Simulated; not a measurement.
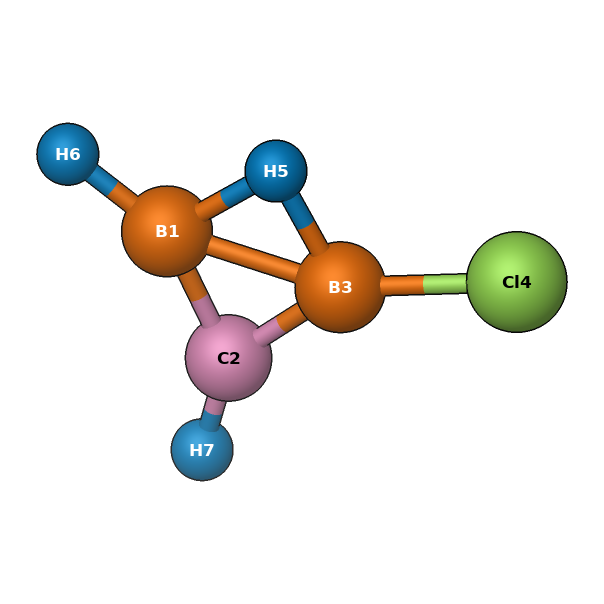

Numbered structure. The computed structure is the end point of a PBE-D4/def2-SVP optimisation. No frequency run is at hand to confirm it as a minimum.

Give these bond angles: B1–C2–H7, B1–B3–C2, B1–B3–Cl4, B1–B3–H5, B1–H5–B3, C2–B1–B3, C2–B1–H5, C2–B1–H6, C2–B3–H5, B3–B1–H5, B3–B1–H6, Cl4–B3–H5.

```json
{"angle": "B1–C2–H7", "degrees": "141.8"}
{"angle": "B1–B3–C2", "degrees": "53.3"}
{"angle": "B1–B3–Cl4", "degrees": "157.4"}
{"angle": "B1–B3–H5", "degrees": "49.9"}
{"angle": "B1–H5–B3", "degrees": "79.9"}
{"angle": "C2–B1–B3", "degrees": "53.0"}
{"angle": "C2–B1–H5", "degrees": "103.3"}
{"angle": "C2–B1–H6", "degrees": "151.0"}
{"angle": "C2–B3–H5", "degrees": "103.2"}
{"angle": "B3–B1–H5", "degrees": "50.2"}
{"angle": "B3–B1–H6", "degrees": "156.0"}
{"angle": "Cl4–B3–H5", "degrees": "107.5"}
```

Run time: the run behind this (7 atoms in its input) took 5.5 s of wall time on 2 threads of Intel Xeon Platinum 8488C. The host was shared with other jobs. The program was a development build.
